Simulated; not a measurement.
```yaml
crystal:
  lattice:
    - [2.96793, 0.00000, 0.00000]
    - [-1.48396, 2.57030, 0.00000]
    - [0.00000, 0.00000, 13.45975]
  atoms:
    - { symbol: Ni, position: [0.00000, 0.00000, 0.00000] }
    - { symbol: Ni, position: [0.66667, 0.33333, 0.33333] }
    - { symbol: Ni, position: [0.33333, 0.66667, 0.66667] }
    - { symbol: F, position: [0.00000, 0.00000, 0.25200] }
    - { symbol: F, position: [0.66667, 0.33333, 0.58533] }
    - { symbol: F, position: [0.33333, 0.66667, 0.91867] }
    - { symbol: F, position: [0.66667, 0.33333, 0.08133] }
    - { symbol: F, position: [0.33333, 0.66667, 0.41467] }
    - { symbol: F, position: [0.00000, 0.00000, 0.74800] }
```

Space group R-3m; a generated structure, not necessarily the stable one; not relaxed (largest force 0.6 eV/Å); computed pressure about 3 GPa in this cell; spin-polarised.

These are results of Kohn-Sham DFT of a periodic cell, PBE, built-in PAW, not measurements.

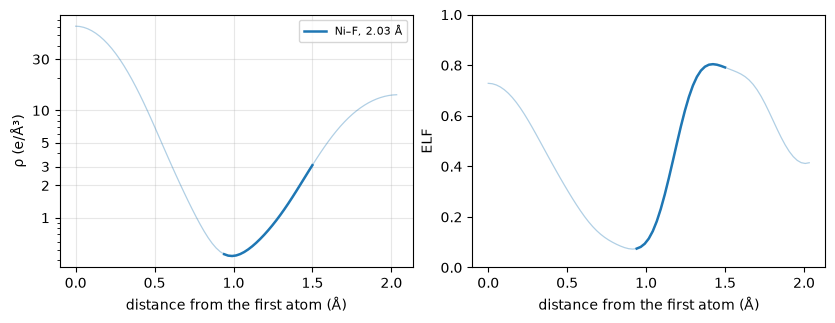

NiF2. Valence electron density and electron localisation function along straight lines between neighbouring atoms. Thin, pale parts lie inside the atomic spheres.

The density is the valence pseudo-density of a PAW calculation; it isn't the true density close to the nuclei.

What can be read from the curves?

Answer. Ni–F (2.03 Å): the density is about 0.45 e/Å³ at the midpoint; the ELF peaks at about 0.80 in the valence shell of F, 0.6 Å from its nucleus, and is about 0.10 at the midpoint (no shared electron pair shows on this line).

Time and hardware: the PBE single point behind this (3 atoms in its input) needed 7.7 s of wall time on 2 threads of Arm Neoverse V2, with a peak memory of 0.41 GiB. The command was `dft run input.yaml --threads 2 --pin off --max-ram 5120MiB --backend cpu --events-out ev --progress --plain --runs-dir out`. The host was shared, so the time is rough. The program was a development build.
